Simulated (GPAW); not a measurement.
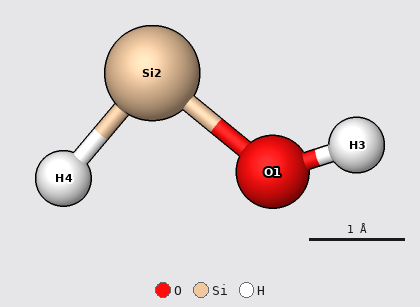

**Figure 1.** The input geometry (ball-and-stick view, seen at a tilt; atoms are numbered from 1 in the order of the input). Bond lengths as drawn: H–O 0.95 Å, H–Si 1.48 Å and O–Si 1.65 Å.

**Property calculation, with input and output: SiH$_{2}$O**

SiH$_{2}$O, SMILES O[SiH], computed with RPBE/plane waves, RKS, scalar-relativistic datasets (GPAW 26.7.0).

The geometry comes from this level: GFN2-xTB.

Input file (run.py)
```python
from ase.io import read
from gpaw import GPAW, PW
from gpaw.hybrids.eigenvalues import non_self_consistent_eigenvalues
from gpaw.hybrids.energy import non_self_consistent_energy

molecule = read('run.sdf')
molecule.set_cell([12.0, 12.0, 12.0])
molecule.center()

gpaw_calc = GPAW(mode={'name': 'pw', 'ecut': 400}, xc='RPBE', maxiter=120, txt='-')
molecule.calc = gpaw_calc

energy = molecule.get_potential_energy()
print(f'Energy = {energy:.5f} eV')
forces = molecule.get_forces()
print('Forces (eV/Ang)')
for symbol, f in zip(molecule.symbols, forces):
    print(f'{symbol:2} {f[0]:9.4f} {f[1]:9.4f} {f[2]:9.4f}')
homo, lumo = gpaw_calc.get_homo_lumo()
print(f'HOMO = {homo:.3f} eV')
print(f'LUMO: {lumo:.3f} eV')
print(f'Gap: {lumo - homo:.3f} eV')

e_hybrid = non_self_consistent_energy(gpaw_calc, 'HSE06').sum()
eig, vxc, vhyb = non_self_consistent_eigenvalues(gpaw_calc, 'HSE06')
levels = (eig - vxc + vhyb)[:, 0]
print(f'Hybrid energy = {e_hybrid:.4f} eV')
print('Hybrid levels (eV):', levels.round(3))
```

File run.sdf
```

     RDKit          3D

  4  3  0  0  0  0  0  0  0  0999 V2000
    0.0832   -0.6843    0.2325 O   0  0  0  0  0  0  0  0  0  0  0  0
    0.2135    0.9310   -0.0754 Si  0  0  0  0  0  3  0  0  0  0  0  0
    0.6840   -1.1625    0.7948 H   0  0  0  0  0  0  0  0  0  0  0  0
   -0.9807    0.9157   -0.9518 H   0  0  0  0  0  0  0  0  0  0  0  0
  2  1  2  0
  3  1  1  0
  4  2  1  0
M  CHG  2   1   1   2  -1
M  END
$$$$
```

Command:
```bash
python run.py
```

Log
```
__  _  _
 | _ |_)|_||  |
 |__||  | ||/\| - 26.7.0

units:  Angstrom and eV
cores:  1
OpenMP: False

Versions:
  Python: 3.12.14
  ASE:    3.29.0
  Numpy:  2.5.5
  Scipy:  1.18.1
  Libxc:  7.0.0

        _gpaw.cpython-312-aarch64-linux-gnu.so

Input parameters:
  mode=PW(ecut=400),
  maxiter=120,
  xc=XC(name='RPBE')

Diagonalizing LCAO Hamiltonian
Converting LCAO to pw mode
        .----------------------------.
       /|                            |
      / |                            |
     /  |                            |
    /   |                            |
   /    |                            |
  /     |                            |
 *      |                            |
 |      |                            |
 |      |                            |
 |      |           Si               |
 |      |         HOH                |
 |      |                            |
 |      |                            |
 |      |                            |
 |      .----------------------------.
 |     /                            /
 |    /                            /
 |   /                            /
 |  /                            /
 | /                            /
 |/                            /
 *----------------------------*

Atoms  # Å, Bohr magnetons
|   | symbol |        x |        y |        z |    initial magnetic moments |
|---|--------|----------|----------|----------|-----------------------------|
| 0 |      O | 6.231550 | 5.431450 | 6.311000 | ( 0.0000,  0.0000,  0.0000) |
| 1 |     Si | 6.361850 | 7.046750 | 6.003100 | ( 0.0000,  0.0000,  0.0000) |
| 2 |      H | 6.832350 | 4.953250 | 6.873300 | ( 0.0000,  0.0000,  0.0000) |
| 3 |      H | 5.167650 | 7.031450 | 5.126700 | ( 0.0000,  0.0000,  0.0000) |

Unit cell  # Å
| periodic |         x |         y |         z |   lengths |    angles |
|----------|-----------|-----------|-----------|-----------|-----------|
|       no | 12.000000 |  0.000000 |  0.000000 | 12.000000 | 90.000000 |
|       no |  0.000000 | 12.000000 |  0.000000 | 12.000000 | 90.000000 |
|       no |  0.000000 |  0.000000 | 12.000000 | 12.000000 | 90.000000 |

Number of symmetries: 1
Symmetry operations  # r_c * U_cc + t_c -> r_c
|   | kind |            matrix            |
|---|------|------------------------------|
| 0 |  E   |  1, 0, 0,  0, 1, 0,  0, 0, 1 |

BZ-sampling:
  Number of BZ points: 1
  Number of IBZ points: 1

  Monkhorst-Pack size: [1, 1, 1]
  Monkhorst-Pack shift: [0, 0, 0]

K-points  # in reciprocal-cell coordinates
|   |                                coordinates |     weight |
|---|--------------------------------------------|------------|
| 0 | (  0.00000000,   0.00000000,   0.00000000) | 1.00000000 |

Plane wave coefficients: 15720
Cutoff: 400.0 eV

Spin-components: 1 (collinear spins)
Bands:           10
Projectors:      16
Spin-degeneracy: 2
Datatype:        float64

  Storage: CPU
  Wave functions: 2_515_200 bytes (2_515_200 per core)
  Projectors: 6_539_520 bytes (6_539_520 per core)

Parallelization:
  kpt:    1
  domain: 1
  band:   1

Density:
  Valence electrons: 12.0
  Components: 1
  Grid points: [56 56 56]
  Charge: 0.0  # |e|

Potential:
  Grid points: [56 56 56]

species:
  O:
    name:    Oxygen
    Z:       8.0
    valence: 6
    core:    2
    charge:  0.0  # [|e|]
    file:    O.RPBE.gz
    compensation charges:
      type: gauss
      rc: 0.21  # [Å]
      lmax: 2
    cutoffs:
      filter: 1.17  # [Å]
      core: 0.83  # [Å]
    projectors
    | kind |    occ | energy [eV] | rcut [Å] |
    |------|--------|-------------|----------|
    |   2s |  2.000 |     -24.041 |    0.688 |
    |   2p |  4.000 |      -8.984 |    0.598 |
    |    s |        |       3.170 |    0.688 |
    |    p |        |      18.228 |    0.598 |
    |    d |        |       0.000 |    0.619 |

    Using partial waves for O as LCAO basis

  Si:
    name:    Silicon
    Z:       14.0
    valence: 4
    core:    10
    charge:  0.0  # [|e|]
    file:    Si.RPBE.gz
    compensation charges:
      type: gauss
      rc: 0.33  # [Å]
      lmax: 2
    cutoffs:
      filter: 1.86  # [Å]
      core: 2.06  # [Å]
    projectors
    | kind |    occ | energy [eV] | rcut [Å] |
    |------|--------|-------------|----------|
    |   3s |  2.000 |     -10.793 |    1.058 |
    |   3p |  2.000 |      -4.075 |    1.058 |
    |    s |        |      16.418 |    1.058 |
    |    p |        |      23.136 |    1.058 |
    |    d |        |       0.000 |    1.058 |

    Using partial waves for Si as LCAO basis

  H:
    name:    Hydrogen
    Z:       1.0
    valence: 1
    core:    0
    charge:  0.0  # [|e|]
    file:    H.RPBE.gz
    compensation charges:
      type: gauss
      rc: 0.15  # [Å]
      lmax: 2
    cutoffs:
      filter: 0.85  # [Å]
      core: 0.53  # [Å]
    projectors
    | kind |    occ | energy [eV] | rcut [Å] |
    |------|--------|-------------|----------|
    |   1s |  1.000 |      -6.572 |    0.476 |
    |    s |        |      20.639 |    0.476 |
    |    p |        |       0.000 |    0.476 |

    Using partial waves for H as LCAO basis

Reference energy: -9958.056453  # eV

eigensolver:
  PPCG
  Converge bands: occupied
  niter=2

density mixing:
  MSR1-Mixer
  Pratt-step length: 0.05
  Maximum mixing coefficient: 0.75
  Old densities: 10
  SVD Regularization: 0.005
  Good broyden scale: 1.0
  Trust region scale: 1.0
  Backstep threshold: 4.0
  History deletion threshold: 6.0
  Fourier metric: weight=20.0, sigma=0.015

occupation numbers:
  # Zero width

poisson solver:
  ecut: 3200.0  # eV

xc functional:
  name: RPBE with 2 nearest neighbor stencil

Initialization done in: 0.876 s

convergence criteria:
- Maximum [total energy] change in last 3 cyles: 0.0005 eV / valence electron
- Maximum integral of absolute [dens]ity change: 0.0001 electrons / valence electron
- Maximum integral of absolute [eigenst]ate change: 4e-08 eV^2 / valence electron
maximum number of iterations: 120

SCF iterations
|iter     |     time |      energy | eigst |  dens |
|---------|----------|-------------|-------|-------|
|iter:   1| 00:00:02 |  -17.682878 | +0.19 |       |
|iter:   2| 00:00:02 |  -17.303195 | -1.65 | -0.65 |
|iter:   3| 00:00:03 |  -15.917755 | -0.87 | -0.69 |
|iter:   4| 00:00:04 |  -15.894603 | -1.85 | -1.24 |
|iter:   5| 00:00:04 |  -15.882587 | -2.46 | -1.57 |
|iter:   6| 00:00:05 |  -15.883058 | -3.79 | -2.16 |
|iter:   7| 00:00:06 |  -15.883174c| -5.05 | -2.63 |
|iter:   8| 00:00:07 |  -15.883178c| -6.15 | -3.35 |
|iter:   9| 00:00:08 |  -15.883178c| -7.32 | -3.98 |
|iter:  10| 00:00:08 |  -15.883178c| -7.78c| -4.62c|

Converged in 10 steps
SCF loop duration: 6.874 s (0.687 s/step)
Energy contributions relative to reference atoms: (reference = -9958.056453)

Energy contributions:
  Kinetic:          14.196766
  Coulomb:         -13.665356
  Zero:             -0.118001
  External:          0.000000
  Xc:              -16.296587
  Entropy:           0.000000
  Spinorbit:         0.000000
  ----------------------------
  Free energy:     -15.883178
  Extrapolated:    -15.883178

dipole moment: (0.136654, -0.156772, 0.139987)  # |e|*Ang

Fermi level: -3.930
Eigenvalues  # (at kpt = [0.000, 0.000, 0.000])
| band index |      eig [eV] | occ [0-2] |
|------------|---------------|-----------|
|          0 |       -25.701 |     2.000 |
|          1 |       -14.134 |     2.000 |
|          2 |        -9.916 |     2.000 |
|          3 |        -9.103 |     2.000 |
|          4 |        -8.599 |     2.000 |
|          5 |        -5.152 |     2.000 |
|          6 |        -2.709 |     0.000 |
|          7 |        -1.006 |     0.000 |
|          8 |        -0.183 |     0.000 |
|          9 |         0.448 |     0.000 |

Gap: 2.443 eV
Transition (v -> c):
  (s=0, k=0, n=5, [0.00, 0.00, 0.00]) -> (s=0, k=0, n=6, [0.00, 0.00, 0.00])
No difference between direct/indirect transitions
vacuum-level: 0.182  # V
Energy = -15.88318 eV

Forces  # eV/Ang
|        x |        y |        z |
|----------|----------|----------|
| -1.34740 | -0.89811 | -0.77528 |  # O    0
|  1.05365 |  1.16663 |  0.48489 |  # Si   1
|  1.10460 | -0.43975 |  0.92707 |  # H    2
| -0.87155 |  0.10622 | -0.66953 |  # H    3

Force computation time: 0.410  # s
Forces (eV/Ang)
O    -1.3474   -0.8981   -0.7753
Si    1.0536    1.1666    0.4849
H     1.1046   -0.4397    0.9271
H    -0.8716    0.1062   -0.6695
HOMO = -5.152 eV
LUMO: -2.709 eV
Gap: 2.443 eV
IBZ(<points: 1, symmetries: 1>)
Occupied bands: 6
Transforming wave functions from IBZ to BZ: 0.005 seconds
Distributing wave functions and iFFT-ing to real space: 0.025 seconds
DFT energy: -15.883178125751368 eV
minus DFT-XC energy: 16.296586886341856 eV
Semi-local contribution: 177.232 eV (1.804 seconds)
Calculating EXX contributions: 0.374 seconds
Core-core contribution:           -162.298
Valence-core contribution:          -3.739
Valence-valence contribution:      -28.262
IBZ(<points: 1, symmetries: 1>)
Occupied bands: 6
Transforming wave functions from IBZ to BZ: 0.004 seconds
Distributing wave functions and iFFT-ing to real space: 0.024 seconds
Calculating eigenvalues:
  k-points: 1
  Bands: 0-9 (inclusive)
  Seconds: 0.201 (wave-function broadcasting: 0.013 seconds)
HSE06-eigenvalue shifts:
  min: -2.816 eV
  ave: -0.822 eV
  max: 0.412 eV
Hybrid energy = -16.6531 eV
Hybrid levels (eV): [[-28.517 -15.772 -11.241 -10.507 -10.018  -5.896  -2.297  -0.66   -0.059
    0.692]]
```

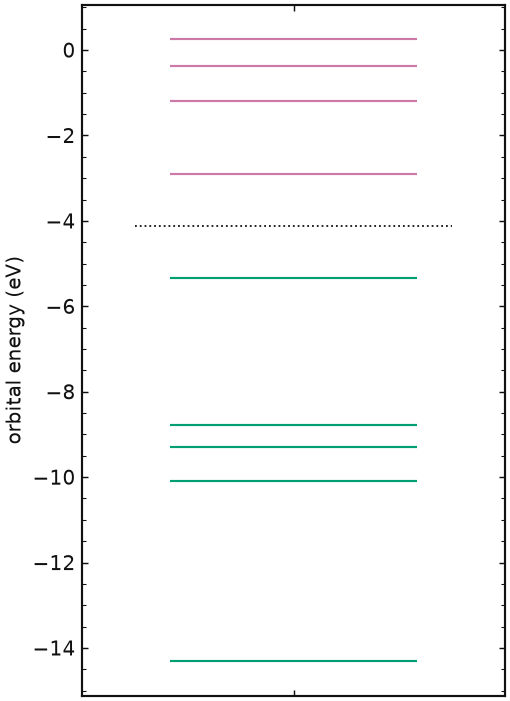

**Figure 2.** Orbital energies near the frontier; the dotted line parts filled from empty levels, and levels within 0.02 eV of each other stand side by side. Highest filled −5.33 eV, lowest empty −2.89 eV, 2.44 eV apart.

Key numbers

```json
{"quantity": "outcome", "value": "converged"}
{"quantity": "energy relative to the program's reference atoms", "value": "−15.8832 eV"}
{"quantity": "largest force", "value": "1.795 eV/Å"}
{"quantity": "HOMO", "value": "−5.33 eV"}
{"quantity": "LUMO", "value": "−2.89 eV"}
{"quantity": "dipole moment", "value": "1.20 D"}
{"quantity": "hardware", "value": "1 thread of Arm Neoverse V1, 24 GiB of memory available, shared host"}
{"quantity": "wall time", "value": "13 s"}
{"quantity": "peak memory", "value": "0.43 GiB"}
```
